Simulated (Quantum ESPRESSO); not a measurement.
Run report: GaN, band-structure run (part 1 of 2)

GaN (P6₃mc, 4 atoms in the cell), computed with Kohn-Sham DFT of a periodic cell, PBE, SSSP 1.3 efficiency PBE, no spin polarisation (Quantum ESPRESSO 7.5).

The run did not end well.

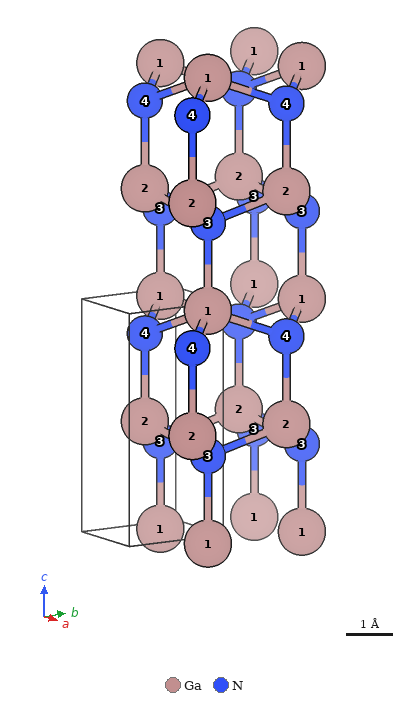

The structure as given in the input (ball-and-stick view of the cell of the calculation, repeated 2 × 2 × 2, seen slightly off an axis; atoms are numbered from 1 in the order of the input). Near neighbours in the crystal (not all of them lie inside the picture): Ga has 4 N at 1.95 Å; N has 4 Ga at 1.95 Å.

**The input**
```
&CONTROL
  calculation = 'scf'
  prefix = 'pwscf'
  outdir = './tmp'
  pseudo_dir = './pseudo'
  tprnfor = .true.
  tstress = .true.
  disk_io = 'low'
/
&SYSTEM
  ibrav = 0
  celldm(1) = 8
  nat = 4
  ntyp = 2
  ecutwfc = 70
  ecutrho = 560
  nbnd = 26
  occupations = 'smearing'
  smearing = 'fd'
  degauss = 0.00367493
/
&ELECTRONS
  conv_thr = 8d-10
  electron_maxstep = 120
  mixing_beta = 0.5
/
ATOMIC_SPECIES
Ga    69.7230 Ga.pbe-dn-kjpaw_psl.1.0.0.UPF
N     14.0070 N.pbe-n-radius_5.UPF
CELL_PARAMETERS alat
  0.7532920764289   0.0000000000000   0.0000000000000
 -0.3766460382145   0.6523700746570   0.0000000000000
  0.0000000000000   0.0000000000000   1.2247787445231
ATOMIC_POSITIONS crystal
Ga     0.3333333333    0.6666666667    0.0000000000
Ga     0.6666666667    0.3333333333    0.5000000000
N      0.3333333333    0.6666666667    0.3770000000
N      0.6666666667    0.3333333333    0.8770000000
K_POINTS automatic
8 8 5 0 0 0
```

**File bands.in**
```
&CONTROL
  calculation = 'bands'
  prefix = 'pwscf'
  outdir = './tmp'
  pseudo_dir = './pseudo'
  disk_io = 'low'
  verbosity = 'high'
/
&SYSTEM
  ibrav = 0
  celldm(1) = 8
  nat = 4
  ntyp = 2
  ecutwfc = 70
  ecutrho = 560
  nbnd = 26
  occupations = 'smearing'
  smearing = 'fd'
  degauss = 0.00367493
/
&ELECTRONS
  conv_thr = 1d-08
  electron_maxstep = 120
  mixing_beta = 0.5
  diago_full_acc = .true.
  startingwfc = 'random'
/
ATOMIC_SPECIES
Ga    69.7230 Ga.pbe-dn-kjpaw_psl.1.0.0.UPF
N     14.0070 N.pbe-n-radius_5.UPF
CELL_PARAMETERS alat
  0.7532920764289   0.0000000000000   0.0000000000000
 -0.3766460382145   0.6523700746570   0.0000000000000
  0.0000000000000   0.0000000000000   1.2247787445231
ATOMIC_POSITIONS crystal
Ga     0.3333333333    0.6666666667    0.0000000000
Ga     0.6666666667    0.3333333333    0.5000000000
N      0.3333333333    0.6666666667    0.3770000000
N      0.6666666667    0.3333333333    0.8770000000
K_POINTS crystal
60
 0.0000000000  0.0000000000  0.0000000000 1
 0.0714285714  0.0000000000  0.0000000000 1
 0.1428571429  0.0000000000  0.0000000000 1
 0.2142857143  0.0000000000  0.0000000000 1
 0.2857142857  0.0000000000  0.0000000000 1
 0.3571428571  0.0000000000  0.0000000000 1
 0.4285714286  0.0000000000  0.0000000000 1
 0.5000000000  0.0000000000  0.0000000000 1
 0.4583333333  0.0833333333  0.0000000000 1
 0.4166666667  0.1666666667  0.0000000000 1
 0.3750000000  0.2500000000  0.0000000000 1
 0.3333333333  0.3333333333  0.0000000000 1
 0.2962962963  0.2962962963  0.0000000000 1
 0.2592592593  0.2592592593  0.0000000000 1
 0.2222222222  0.2222222222  0.0000000000 1
 0.1851851852  0.1851851852  0.0000000000 1
 0.1481481481  0.1481481481  0.0000000000 1
 0.1111111111  0.1111111111  0.0000000000 1
 0.0740740741  0.0740740741  0.0000000000 1
 0.0370370370  0.0370370370  0.0000000000 1
 0.0000000000  0.0000000000  0.0000000000 1
 0.0000000000  0.0000000000  0.1250000000 1
 0.0000000000  0.0000000000  0.2500000000 1
 0.0000000000  0.0000000000  0.3750000000 1
 0.0000000000  0.0000000000  0.5000000000 1
 0.0625000000  0.0000000000  0.5000000000 1
 0.1250000000  0.0000000000  0.5000000000 1
 0.1875000000  0.0000000000  0.5000000000 1
 0.2500000000  0.0000000000  0.5000000000 1
 0.3125000000  0.0000000000  0.5000000000 1
 0.3750000000  0.0000000000  0.5000000000 1
 0.4375000000  0.0000000000  0.5000000000 1
 0.5000000000  0.0000000000  0.5000000000 1
 0.4666666667  0.0666666667  0.5000000000 1
 0.4333333333  0.1333333333  0.5000000000 1
 0.4000000000  0.2000000000  0.5000000000 1
 0.3666666667  0.2666666667  0.5000000000 1
 0.3333333333  0.3333333333  0.5000000000 1
 0.3030303030  0.3030303030  0.5000000000 1
 0.2727272727  0.2727272727  0.5000000000 1
 0.2424242424  0.2424242424  0.5000000000 1
 0.2121212121  0.2121212121  0.5000000000 1
 0.1818181818  0.1818181818  0.5000000000 1
 0.1515151515  0.1515151515  0.5000000000 1
 0.1212121212  0.1212121212  0.5000000000 1
 0.0909090909  0.0909090909  0.5000000000 1
 0.0606060606  0.0606060606  0.5000000000 1
 0.0303030303  0.0303030303  0.5000000000 1
 0.0000000000  0.0000000000  0.5000000000 1
 0.5000000000  0.0000000000  0.5000000000 1
 0.5000000000  0.0000000000  0.4000000000 1
 0.5000000000  0.0000000000  0.3000000000 1
 0.5000000000  0.0000000000  0.2000000000 1
 0.5000000000  0.0000000000  0.1000000000 1
 0.5000000000  0.0000000000  0.0000000000 1
 0.3333333333  0.3333333333  0.0000000000 1
 0.3333333333  0.3333333333  0.1250000000 1
 0.3333333333  0.3333333333  0.2500000000 1
 0.3333333333  0.3333333333  0.3750000000 1
 0.3333333333  0.3333333333  0.5000000000 1
```

Command:
```bash
OMP_NUM_THREADS=1 pw.x -in pw.in > pw.out
OMP_NUM_THREADS=1 pw.x -in bands.in > bands.out
```

**Log**
```
This program is part of the open-source Quantum ESPRESSO suite
     for quantum simulation of materials; please cite
         "P. Giannozzi et al., J. Phys.:Condens. Matter 21 395502 (2009);
         "P. Giannozzi et al., J. Phys.:Condens. Matter 29 465901 (2017);
         "P. Giannozzi et al., J. Chem. Phys. 152 154105 (2020);
          URL
     in publications or presentations arising from this work. More details at

     file Ga.pbe-dn-kjpaw_psl.1.0.0.UPF: wavefunction(s)  4S renormalized
     Message from routine setup:
     using ibrav=0 with symmetry is DISCOURAGED, use correct ibrav instead

     G-vector sticks info
     --------------------
     sticks:   dense  smooth     PW     G-vecs:    dense   smooth      PW
     Sum        1393     703    199                68977    24335    3887

     Using Slab Decomposition

     bravais-lattice index     =            0
     lattice parameter (alat)  =       8.0000  a.u.
     unit-cell volume          =     308.1662 (a.u.)^3
     number of atoms/cell      =            4
     number of atomic types    =            2
     number of electrons       =        36.00
     number of Kohn-Sham states=           26
     kinetic-energy cutoff     =      70.0000  Ry
     charge density cutoff     =     560.0000  Ry
     scf convergence threshold =      8.0E-10
     mixing beta               =       0.5000
     number of iterations used =            8  plain     mixing
     Exchange-correlation= PBE
                           (   1   4   3   4   0   0   0)

     celldm(1)=   8.000000  celldm(2)=   0.000000  celldm(3)=   0.000000
     celldm(4)=   0.000000  celldm(5)=   0.000000  celldm(6)=   0.000000

     crystal axes: (cart. coord. in units of alat)
               a(1) = (   0.753292   0.000000   0.000000 )
               a(2) = (  -0.376646   0.652370   0.000000 )
               a(3) = (   0.000000   0.000000   1.224779 )

     reciprocal axes: (cart. coord. in units 2 pi/alat)
               b(1) = (  1.327506  0.766436 -0.000000 )
               b(2) = (  0.000000  1.532872  0.000000 )
               b(3) = (  0.000000 -0.000000  0.816474 )

     PseudoPot. # 1 for Ga read from file:
     Ga.pbe-dn-kjpaw_psl.1.0.0.UPF
     Pseudo is Projector augmented-wave + core cor, Zval = 13.0
     Generated using "atomic" code by A. Dal Corso  v.5.1
     Shape of augmentation charge: PSQ
     Using radial grid of 1205 points,  6 beta functions with:
                l(1) =   0
                l(2) =   0
                l(3) =   1
                l(4) =   1
                l(5) =   2
                l(6) =   2
     Q(r) pseudized with 0 coefficients

     PseudoPot. # 2 for N  read from file:
     N.pbe-n-radius_5.UPF
     Pseudo is Ultrasoft + core correction, Zval =  5.0
     Generated using "atomic" code by A. Dal Corso  v.5.1
     Using radial grid of 1085 points,  4 beta functions with:
                l(1) =   0
                l(2) =   0
                l(3) =   1
                l(4) =   1
     Q(r) pseudized with 0 coefficients

     atomic species   valence    mass     pseudopotential
     Ga               13.00    69.72300     Ga( 1.00)
     N                 5.00    14.00700     N ( 1.00)

     12 Sym. Ops. (no inversion) found ( 6 have fractional translation)

   Cartesian axes

     site n.     atom                  positions (alat units)
         1        Ga     tau(   1) = (  -0.0000000   0.4349134   0.0000000  )
         2        Ga     tau(   2) = (   0.3766460   0.2174567   0.6123894  )
         3        N      tau(   3) = (  -0.0000000   0.4349134   0.4617416  )
         4        N      tau(   4) = (   0.3766460   0.2174567   1.0741310  )

     number of k points=    30  Fermi-Dirac smearing, width (Ry)=  0.0037
                       cart. coord. in units 2pi/alat
        k(    1) = (   0.0000000   0.0000000   0.0000000), wk =   0.0062500
        k(    2) = (   0.0000000   0.0000000   0.1632948), wk =   0.0125000
        k(    3) = (   0.0000000   0.0000000   0.3265896), wk =   0.0125000
        k(    4) = (   0.0000000   0.1916090   0.0000000), wk =   0.0375000
        k(    5) = (   0.0000000   0.1916090   0.1632948), wk =   0.0750000
        k(    6) = (   0.0000000   0.1916090   0.3265896), wk =   0.0750000
        k(    7) = (   0.0000000   0.3832181   0.0000000), wk =   0.0375000
        k(    8) = (   0.0000000   0.3832181   0.1632948), wk =   0.0750000
        k(    9) = (   0.0000000   0.3832181   0.3265896), wk =   0.0750000
        k(   10) = (   0.0000000   0.5748271   0.0000000), wk =   0.0375000
        k(   11) = (   0.0000000   0.5748271   0.1632948), wk =   0.0750000
        k(   12) = (   0.0000000   0.5748271   0.3265896), wk =   0.0750000
        k(   13) = (   0.0000000  -0.7664361   0.0000000), wk =   0.0187500
        k(   14) = (   0.0000000  -0.7664361   0.1632948), wk =   0.0375000
        k(   15) = (   0.0000000  -0.7664361   0.3265896), wk =   0.0375000
        k(   16) = (   0.1659383   0.2874136   0.0000000), wk =   0.0375000
        k(   17) = (   0.1659383   0.2874136   0.1632948), wk =   0.0750000
        k(   18) = (   0.1659383   0.2874136   0.3265896), wk =   0.0750000
        k(   19) = (   0.1659383   0.4790226   0.0000000), wk =   0.0750000
        k(   20) = (   0.1659383   0.4790226   0.1632948), wk =   0.1500000
        k(   21) = (   0.1659383   0.4790226   0.3265896), wk =   0.1500000
        k(   22) = (   0.1659383   0.6706316   0.0000000), wk =   0.0750000
        k(   23) = (   0.1659383   0.6706316   0.1632948), wk =   0.1500000
        k(   24) = (   0.1659383   0.6706316   0.3265896), wk =   0.1500000
        k(   25) = (   0.3318766   0.5748271   0.0000000), wk =   0.0375000
        k(   26) = (   0.3318766   0.5748271   0.1632948), wk =   0.0750000
        k(   27) = (   0.3318766   0.5748271   0.3265896), wk =   0.0750000
        k(   28) = (   0.3318766   0.7664361   0.0000000), wk =   0.0375000
        k(   29) = (   0.3318766   0.7664361   0.1632948), wk =   0.0750000
        k(   30) = (   0.3318766   0.7664361   0.3265896), wk =   0.0750000

     Dense  grid:    68977 G-vectors     FFT dimensions: (  45,  45,  80)

     Smooth grid:    24335 G-vectors     FFT dimensions: (  36,  36,  54)

     Initial potential from superposition of free atoms

     starting charge      35.9941, renormalised to      36.0000
     Starting wfcs are   26 randomized atomic wfcs

     Self-consistent Calculation

     iteration #  1     ecut=    70.00 Ry     beta= 0.50
     Davidson diagonalization with overlap
     ethr =  1.00E-02,  avg # of iterations =  4.4

     total energy              =    -595.76581989 Ry
     estimated scf accuracy    <       1.10052972 Ry

     iteration #  2     ecut=    70.00 Ry     beta= 0.50
     Davidson diagonalization with overlap
     ethr =  3.06E-03,  avg # of iterations =  5.7

     total energy              =    -596.19828947 Ry
     estimated scf accuracy    <       0.24278444 Ry

     iteration #  3     ecut=    70.00 Ry     beta= 0.50
     Davidson diagonalization with overlap
     ethr =  6.74E-04,  avg # of iterations =  6.5

     total energy              =    -596.34916374 Ry
     estimated scf accuracy    <       0.04218313 Ry

     iteration #  4     ecut=    70.00 Ry     beta= 0.50
     Davidson diagonalization with overlap
     ethr =  1.17E-04,  avg # of iterations =  7.0

     total energy              =    -596.36439061 Ry
     estimated scf accuracy    <       0.07300419 Ry

     iteration #  5     ecut=    70.00 Ry     beta= 0.50
     Davidson diagonalization with overlap
     ethr =  1.17E-04,  avg # of iterations =  1.6

     total energy              =    -596.36620148 Ry
     estimated scf accuracy    <       0.00546722 Ry

     iteration #  6     ecut=    70.00 Ry     beta= 0.50
     Davidson diagonalization with overlap
     c_bands:  1 eigenvalues not converged
     ethr =  1.52E-05,  avg # of iterations =  7.6

     total energy              =    -596.36831069 Ry
     estimated scf accuracy    <       0.00569471 Ry

     iteration #  7     ecut=    70.00 Ry     beta= 0.50
     Davidson diagonalization with overlap
     ethr =  1.52E-05,  avg # of iterations =  1.1

     total energy              =    -596.36837221 Ry
     estimated scf accuracy    <       0.00589409 Ry

     iteration #  8     ecut=    70.00 Ry     beta= 0.50
     Davidson diagonalization with overlap
     ethr =  1.52E-05,  avg # of iterations =  1.0

     total energy              =    -596.36841754 Ry
     estimated scf accuracy    <       0.00304902 Ry

     iteration #  9     ecut=    70.00 Ry     beta= 0.50
     Davidson diagonalization with overlap
     ethr =  8.47E-06,  avg # of iterations =  1.2

     total energy              =    -596.36846639 Ry
     estimated scf accuracy    <       0.00093787 Ry

     iteration # 10     ecut=    70.00 Ry     beta= 0.50
     Davidson diagonalization with overlap
     c_bands:  1 eigenvalues not converged
     ethr =  2.61E-06,  avg # of iterations =  3.7

     total energy              =    -596.36851810 Ry
     estimated scf accuracy    <       0.00049446 Ry

     iteration # 11     ecut=    70.00 Ry     beta= 0.50
     Davidson diagonalization with overlap
     ethr =  1.37E-06,  avg # of iterations =  3.6

     total energy              =    -596.36855811 Ry
     estimated scf accuracy    <       0.00016076 Ry

     iteration # 12     ecut=    70.00 Ry     beta= 0.50
     Davidson diagonalization with overlap
     ethr =  4.47E-07,  avg # of iterations =  4.9

     total energy              =    -596.36860137 Ry
     estimated scf accuracy    <       0.00004563 Ry

     iteration # 13     ecut=    70.00 Ry     beta= 0.50
     Davidson diagonalization with overlap
     ethr =  1.27E-07,  avg # of iterations =  4.1

     total energy              =    -596.36860915 Ry
     estimated scf accuracy    <       0.00000032 Ry

     iteration # 14     ecut=    70.00 Ry     beta= 0.50
     Davidson diagonalization with overlap
     c_bands:  1 eigenvalues not converged
     c_bands:  1 eigenvalues not converged
     ethr =  8.92E-10,  avg # of iterations = 15.5

     total energy              =    -596.36861371 Ry
     estimated scf accuracy    <       0.00000047 Ry

     iteration # 15     ecut=    70.00 Ry     beta= 0.50
     Davidson diagonalization with overlap
     ethr =  8.92E-10,  avg # of iterations =  1.0

     total energy              =    -596.36861368 Ry
     estimated scf accuracy    <       0.00000018 Ry

     iteration # 16     ecut=    70.00 Ry     beta= 0.50
     Davidson diagonalization with overlap
     ethr =  5.04E-10,  avg # of iterations =  1.2

     total energy              =    -596.36861365 Ry
     estimated scf accuracy    <       0.00000019 Ry
```

Time and hardware: the PBE band structure behind this (4 atoms in its input) lasted 2.2 min of wall time on one thread of AMD EPYC 7R43 (Zen 3). The host was shared, so the time is rough.
